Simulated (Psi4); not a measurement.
# UPBE0-D4/LANL2DZ (density fitting, core potential, Cartesian functions) run of [C6H12HgNO4]− (SMILES CC(=O)[O][Hg-]([O]C(C)=O)[N](C)C)

Aim: the vertical electron affinity of [C6H12HgNO4]− at UPBE0-D4/LANL2DZ (density fitting, core potential, Cartesian functions), from 2 runs. 

The results are computed with Psi4 1.11.

1 further run of the same task is left out (it didn't finish).

## Step 1: The system as given

[C6H12HgNO4]− has 24 atoms, charge -1, and is taken as a singlet. SMILES: `CC(=O)[O][Hg-]([O]C(C)=O)[N](C)C`. Geometry: a GFN2-xTB relaxation, a rough one for these elements and not checked as a minimum. This is one conformer, not always the lowest.

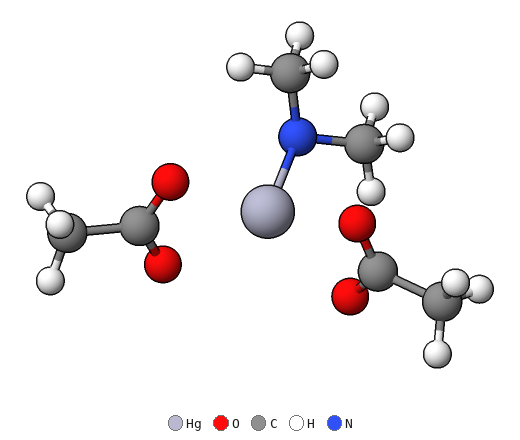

The structure, seen from a chosen angle (mercury light grey, oxygen red, carbon grey, hydrogen white, nitrogen blue).

## Step 2: A single-point energy at UPBE0-D4/LANL2DZ (density fitting, core potential, Cartesian functions)

The input, c6h12hgno4.dat:

```
memory 3300 MB

molecule {
  -1 1
  Hg    -0.62600957    -0.11463079    -0.55550389
  O     -4.61686548     0.22361129     1.76547663
  C     -5.80147810    -0.44011721    -0.15673388
  C     -8.69168193    -0.53029495     0.00304246
  O     -4.80137834    -1.00939721    -2.21385195
  H     -9.43990009    -1.69533000    -1.51200767
  H     -9.40887079     1.38688890    -0.19192059
  H     -9.25986588    -1.26666452     1.83369575
  O      2.20878748    -3.40403926    -2.11161777
  C      3.06933097    -3.75273152     0.05417845
  C      5.28040502    -5.60458753     0.33138237
  O      2.27564599    -2.68647245     1.99713816
  H      5.57223542    -6.05672341     2.31213661
  H      6.97135085    -4.71807922    -0.43167014
  H      4.88734198    -7.30740085    -0.74727330
  N      1.19060305     3.39753860    -0.89850808
  C      0.96311782     4.91542331     1.37558834
  C      3.84391081     3.17889729    -1.54876284
  H      2.03909008     4.14282769     2.98896091
  H     -1.01865687     5.07338552     1.91697598
  H      1.69846694     6.82523723     0.99350461
  H      4.05850811     2.03232486    -3.24590698
  H      4.60983570     5.07597445    -1.93086546
  H      4.99611462     2.33434089    -0.02738213
  units bohr
}

set basis LANL2DZ
set reference uks
set scf_type disk_df

energy("pbe0-d4")
```

Started as:

```sh
$ psi4 c6h12hgno4.dat c6h12hgno4.out -n 1
```

c6h12hgno4.out:

```text
[...]
    !!!  WARNING: ECP capability is in beta. Please check occupations closely.  !!!
[...]
  Running in c1 symmetry.
[...]
  Nuclear repulsion =  770.767944771804537
[...]
  Multiplicity = 1
[...]
  Nalpha       = 50
  Nbeta        = 50
[...]
    Number of basis functions: 143
[...]
   @DF-UKS iter   1:  -632.55455087611358   -4.83428e-01   9.63219e-03 DIIS/ADIIS
[...]
   @DF-UKS iter  11:  -633.53568644631684   -1.34795e-08   8.81733e-07 DIIS
[...]
   @S^2 Observed:                1.563194019E-13
[...]
    Orbital Energies [Eh]
    ---------------------
    Alpha Occupied:
       1A    -19.052779     2A    -19.049622     3A    -19.045242
       4A    -19.044371     5A    -14.196120     6A    -10.216787
       7A    -10.211579     8A    -10.108971     9A    -10.105229
      10A    -10.097185    11A    -10.096790    12A     -0.983907
      13A     -0.977575    14A     -0.875230    15A     -0.869288
      16A     -0.751001    17A     -0.635086    18A     -0.631007
      19A     -0.573971    20A     -0.477748    21A     -0.413267
      22A     -0.408662    23A     -0.394600    24A     -0.389942
      25A     -0.387111    26A     -0.383490    27A     -0.379364
      28A     -0.345581    29A     -0.342287    30A     -0.329751
      31A     -0.327997    32A     -0.322041    33A     -0.317935
      34A     -0.313789    35A     -0.307953    36A     -0.291078
[...]
  @DF-UKS Final Energy:  -633.53568644631684
   => Energetics <=
    Nuclear Repulsion Energy =            770.7679447718045367
    One-Electron Energy =               -2430.5398262026483280
    Two-Electron Energy =                1090.1507887242537436
    DFT Exchange-Correlation Energy =     -63.8935819472381823
    Empirical Dispersion Energy =          -0.0210117924887028
    VV10 Nonlocal Energy =                  0.0000000000000000
    Total Energy =                       -633.5356864463168449
[...]
 Multipole Moments:
 ------------------------------------------------------------------------------------
     Multipole            Electronic (a.u.)      Nuclear  (a.u.)        Total (a.u.)
 ------------------------------------------------------------------------------------
 L = 1.  Multiply by 2.5417464519 to convert [e a0] to [Debye]
 Dipole X            :        -13.1426339           13.1461921            0.0035582
 Dipole Y            :         11.1011033          -11.2175714           -0.1164681
 Dipole Z            :        -20.3756562           20.5042772            0.1286209
 Magnitude           :                                                    0.1735535
[...]
```

Run time: 77 s. Hardware: 1 thread of Intel Xeon Platinum 8259CL at 2.50GHz (Skylake/Cascade Lake), shared host; peak memory 1.9 GiB.

## Step 3: Doublet [C6H12HgNO4]2−

The input, c6h12hgno4.py:

```python
import psi4

psi4.set_memory(3300000000)
psi4.set_num_threads(1)
psi4.core.set_output_file('c6h12hgno4.out', False)

mol = psi4.geometry("""
-2 2
Hg    -0.331270    -0.060660    -0.293960
O     -2.443140     0.118330     0.934250
C     -3.070010    -0.232900    -0.082940
C     -4.599440    -0.280620     0.001610
O     -2.540780    -0.534150    -1.171520
H     -4.995380    -0.897130    -0.800120
H     -4.978960     0.733910    -0.101560
H     -4.900110    -0.670290     0.970350
O      1.168840    -1.801340    -1.117420
C      1.624220    -1.985860     0.028670
C      2.794270    -2.965820     0.175360
O      1.204220    -1.421620     1.056840
H      2.948700    -3.205080     1.223530
H      3.689080    -2.496700    -0.228430
H      2.586270    -3.866910    -0.395440
N      0.630040     1.797900    -0.475470
C      0.509660     2.601130     0.727930
C      2.034110     1.682200    -0.819570
H      1.079040     2.192290     1.581690
H     -0.539050     2.684720     1.014420
H      0.898790     3.611760     0.525740
H      2.147670     1.075460    -1.717660
H      2.439420     2.686090    -1.021770
H      2.643830     1.235280    -0.014490
units angstrom
""")

psi4.set_options({
    'basis': 'LANL2DZ',
    'reference': 'uks',
    'scf_type': 'disk_df',
})

result = psi4.energy("pbe0-d4")
print(f'pbe0-d4 energy: {result:.10f} Eh')
```

Started as:

```sh
$ python c6h12hgno4.py
```

c6h12hgno4.out:

```text
[...]
    !!!  WARNING: ECP capability is in beta. Please check occupations closely.  !!!
[...]
  Running in c1 symmetry.
[...]
  Nuclear repulsion =  770.767944573675436
[...]
  Multiplicity = 2
[...]
  Nalpha       = 51
  Nbeta        = 50
[...]
    Number of basis functions: 143
[...]
   @DF-UKS iter   1:  -632.18783900818835   -1.15229e-01   1.02861e-02 DIIS/ADIIS
[...]
   @DF-UKS iter  14:  -633.34299206298351   -8.90143e-08   6.59544e-07 DIIS
[...]
   @S^2 Observed:                7.517068052E-01
[...]
    Orbital Energies [Eh]
    ---------------------
    Alpha Occupied:
       1A    -18.876632     2A    -18.874415     3A    -18.874123
       4A    -18.872789     5A    -14.026935     6A    -10.051706
       7A    -10.049234     8A     -9.975365     9A     -9.971223
      10A     -9.958644    11A     -9.957798    12A     -0.810097
      13A     -0.807940    14A     -0.703830    15A     -0.701631
      16A     -0.597700    17A     -0.498391    18A     -0.495103
      19A     -0.432752    20A     -0.331027    21A     -0.255504
      22A     -0.252337    23A     -0.206360    24A     -0.205073
      25A     -0.200468    26A     -0.199862    27A     -0.192012
      28A     -0.185366    29A     -0.182819    30A     -0.178164
      31A     -0.168220    32A     -0.164268    33A     -0.158600
      34A     -0.153384    35A     -0.146390    36A     -0.138640
[...]
  @DF-UKS Final Energy:  -633.34299206298351
   => Energetics <=
    Nuclear Repulsion Energy =            770.7679445736754360
    One-Electron Energy =               -2446.4914622184960535
    Two-Electron Energy =                1106.5084338311880856
    DFT Exchange-Correlation Energy =     -64.1054092953950914
    Empirical Dispersion Energy =          -0.0224989539558031
    VV10 Nonlocal Energy =                  0.0000000000000000
    Total Energy =                       -633.3429920629836261
[...]
 Multipole Moments:
 ------------------------------------------------------------------------------------
     Multipole            Electronic (a.u.)      Nuclear  (a.u.)        Total (a.u.)
 ------------------------------------------------------------------------------------
 L = 1.  Multiply by 2.5417464519 to convert [e a0] to [Debye]
 Dipole X            :        -12.7374241           13.1461923            0.4087682
 Dipole Y            :         11.4883335          -11.2175715            0.2707619
 Dipole Z            :        -20.3327988           20.5042772            0.1714784
 Magnitude           :                                                    0.5194307
[...]
```

On the terminal:

```text
pbe0-d4 energy: -633.3429920630 Eh
```

It took 92 s on 1 thread of Intel Xeon Platinum 8259CL at 2.50GHz (Skylake/Cascade Lake), shared host; peak memory 1.9 GiB.

## Step 4: Results

At UPBE0-D4/LANL2DZ (density fitting, core potential, Cartesian functions):

| quantity | value |
| --- | --- |
| singlet [C6H12HgNO4]−: total energy | -633.53569 Eh |
| singlet [C6H12HgNO4]−: HOMO energy | -1.08 eV |
| singlet [C6H12HgNO4]−: LUMO energy | 3.65 eV |
| singlet [C6H12HgNO4]−: HOMO–LUMO gap (to an unbound level, set by the basis) | 4.73 eV |
| singlet [C6H12HgNO4]−: dispersion energy | -55.17 kJ/mol |
| doublet [C6H12HgNO4]2−: total energy | -633.34299 Eh |
| doublet [C6H12HgNO4]2−: HOMO energy (highest over α and β) | 6.88 eV |
| doublet [C6H12HgNO4]2−: LUMO energy (lowest over α and β) | 8.73 eV |
| doublet [C6H12HgNO4]2−: dispersion energy | -59.07 kJ/mol |
| doublet [C6H12HgNO4]2−: ⟨S²⟩ | 0.752 |
| vertical electron affinity (to the doublet dianion) | -5.243 eV |

The dianion lies 5.24 eV (121 kcal/mol) above the anion: the electron isn't bound at this level, and such a value depends on the basis. Without diffuse functions anions come out too high. The HOMO (doublet [C6H12HgNO4]2−) lies at positive energy, 6.88 eV; only total energies tell whether the electron is bound.
